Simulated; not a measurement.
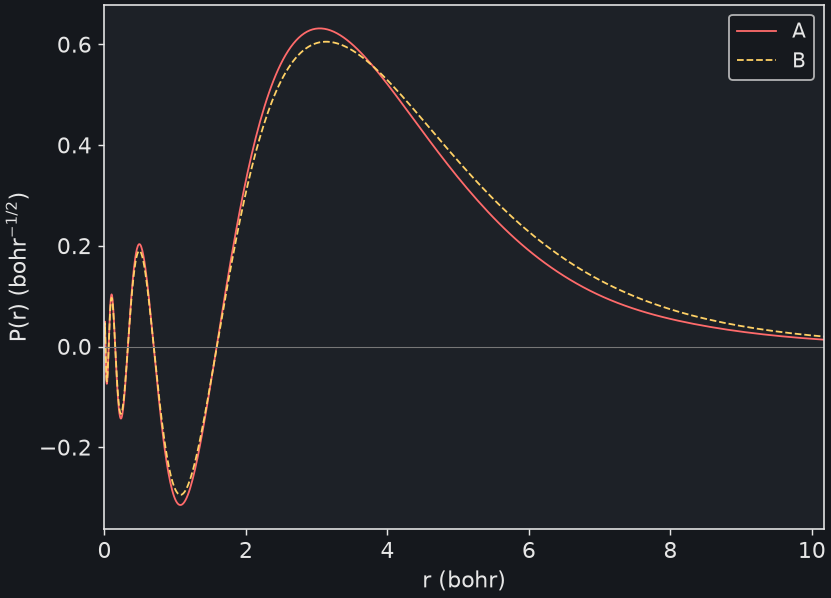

The neutral curium atom was computed in two configurations: [Rn] 5f7 7s2 7d1 (high spin); [Rn] 5f7 7s2 7p1 (high spin). Theory: scalar-relativistic Kohn-Sham, PBE, spin-polarised, spherical densities, point nucleus (computed with the in-house radial solver).

The plot shows P(r) = r R(r) of the 7s up orbital in both runs (large components where relativistic).

Question: Assign A and B.

Answer: A is [Rn] 5f7 7s2 7d1 (high spin) (⟨r⟩ = 3.46 bohr, eigenvalue −8.01 eV); B is [Rn] 5f7 7s2 7p1 (high spin) (⟨r⟩ = 3.63 bohr, eigenvalue −6.17 eV). The orbital is smaller where the other electrons screen the nucleus less.

Time and hardware: of two timed runs behind this, the shorter needed 0.51 s of wall time and the longer 0.67 s, on one thread (processor not recorded).
